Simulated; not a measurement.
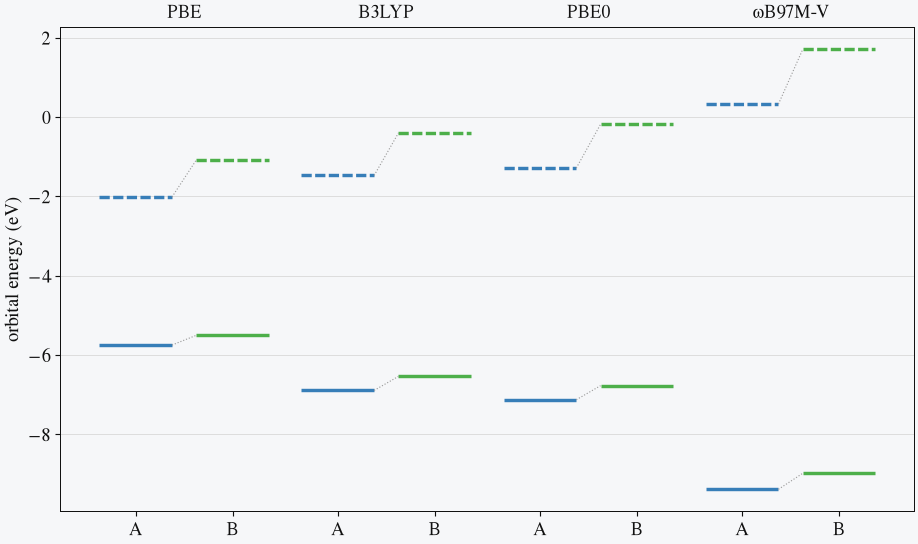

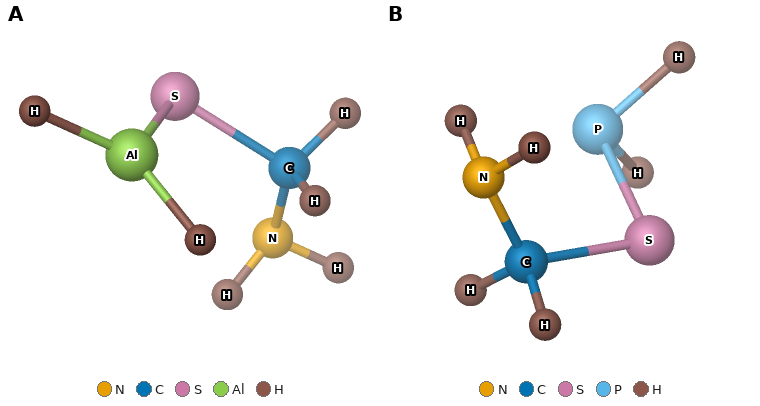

One change: A, CH₆AlNS (SMILES NC[S][AlH2]), becomes B, CH₆NPS (SMILES NCSP). AlH₂ on S is replaced by PH₂. HOMO (solid) and LUMO (dashed) computed in def2-TZVPP at PBE0-D4/def2-TZVP geometries, both minima by their frequencies, gas phase. Empty levels above zero depend strongly on the basis.

### What does the change do to HOMO and LUMO?

PBE: the HOMO rises by 0.25 eV, the LUMO rises by 0.93 eV, and the separation goes from 3.73 to 4.42 eV. B3LYP: the HOMO rises by 0.35 eV, the LUMO rises by 1.07 eV, and the separation goes from 5.42 to 6.13 eV. PBE0: the HOMO rises by 0.36 eV, the LUMO rises by 1.10 eV, and the separation goes from 5.84 to 6.59 eV. ωB97M-V: the HOMO rises by 0.40 eV, the LUMO rises by 1.38 eV, and the separation goes from 9.71 to 10.69 eV.

### Do the functionals agree on the effect?

They agree on the direction for both levels; the HOMO shift lies between 0.25 and 0.40 eV and the LUMO shift between 0.93 and 1.38 eV, while the separations themselves differ by up to 6.3 eV between functionals.

Known limits of this run: one conformer of each flexible molecule.
